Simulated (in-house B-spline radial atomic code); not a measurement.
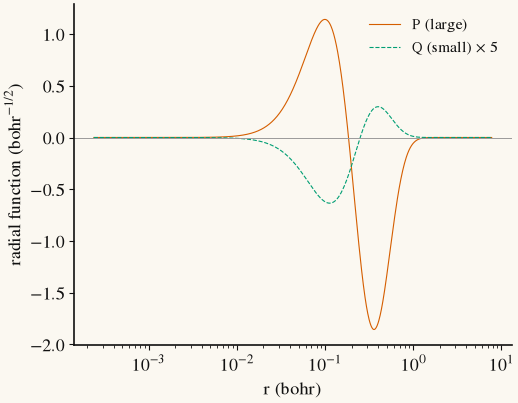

The polonium ion Po³⁴⁺ in the configuration [Kr] 4d9 4f4 8d1 (4d3/2: 4, 4d5/2: 5, 4f5/2: 4, 8d3/2: 1). Computed with an in-house B-spline radial code: Dirac-Hartree-Fock, average of configuration, Fermi nucleus, basis-set limit.

The plot shows the large and small radial components of one occupied spinor.

### Which spinor (n, l, j) is it?

It is 4d5/2. The spinor has κ = −3: the large component has l = 2 and 1 radial node (r = 0.184 bohr), the small one has l = 3. The small component carries 0.25 % of the norm; ⟨r⟩ = 0.378 bohr and the eigenvalue is −1663 eV. The nodes of P give n − l − 1 and its extent picks the shell; Q has as many nodes as P for κ < 0 and one more for κ > 0.

Run time: the run behind this needed 0.62 s (wall time) on one thread (processor not recorded).
